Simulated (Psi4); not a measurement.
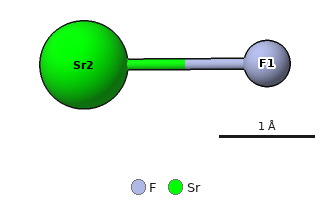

Figure 1. The structure (ball-and-stick view, seen on its broad side; atoms are numbered from 1 in the order of the input). Sticks mark near contacts. Bond lengths as drawn: F–Sr 1.94 Å.

**Frequency calculation of SrF**

System: SrF, multiplicity 2, SMILES [F][Sr].
Method: PBEh-3c/def2-mSVP, UKS (Psi4 1.11).

The geometry comes from this level: GFN2-xTB.

**Input (run.py)**
```python
import psi4

psi4.set_memory('1600 MB')
psi4.set_num_threads(1)
psi4.set_output_file('run.log', False)

m = psi4.geometry("""
0 2
F
Sr 1 1.94302
symmetry c1
""")

options = {'reference': 'uks', 'scf_type': 'disk_df', 't': 273.15}
psi4.set_options(options)

e = psi4.frequencies("pbe1pbe", molecule=m)
print('E =', round(e, 9))
for k in ('ZPVE', 'ENTHALPY', 'GIBBS FREE ENERGY'):
    print(f'{k}: {psi4.variable(k):.8f} Eh')
for k, v in sorted(psi4.core.scalar_variables().items()):
    print(f'{k:45s} {v:18.10f}')
```

Launch command:
```bash
python run.py
```

**The program's output**
```
-----------------------------------------------------------------------
                               Psi4 1.11 release

    h
    h
    h

    -----------------------------------------------------------------------

    Memory:     1.5 GiB
    Threads:    1
                ecpint, einsums, f̶o̶r̶t̶e̶, gauxc, gcp, g̶d̶m̶a̶, geometric, g̶p̶u̶_̶d̶f̶c̶c̶,
                i̶n̶t̶e̶g̶r̶a̶t̶o̶r̶x̶x̶, i̶p̶i̶, libefp, m̶d̶i̶, m̶p̶2̶d̶, m̶r̶c̶c̶, ooo,
                o̶p̶e̶n̶f̶e̶r̶m̶i̶o̶n̶p̶s̶i̶4̶, pcmsolver, p̶s̶i̶4̶f̶o̶c̶k̶c̶i̶, p̶s̶i̶x̶a̶s̶,
                p̶y̶e̶i̶n̶s̶u̶m̶s̶, r̶e̶s̶p̶, s̶i̶m̶i̶n̶t̶, s̶n̶s̶m̶p̶2̶,
                v̶2̶r̶d̶m̶_̶c̶a̶s̶s̶c̶f̶
```

**Outcome**

| quantity | value |
| --- | --- |
| outcome | refused by the program |
| hardware | 1 thread of Intel Xeon (Sapphire Rapids), 64 GiB of memory available, shared host |

**Diagnosis**

Some settings of this run were drawn to be unusual or wrong (method set to pbe1pbe (from PBEh-3c)). The program refused the input: “psi4.driver.p4util.exceptions.MissingMethodError: Method=pbe1pbe is not available for any derivative level.”

The Psi4 run behind this (2 atoms in its input) lasted 1.4 s of wall time on one thread of Intel Xeon Platinum 8488C (Sapphire Rapids). The machine was shared with other jobs.
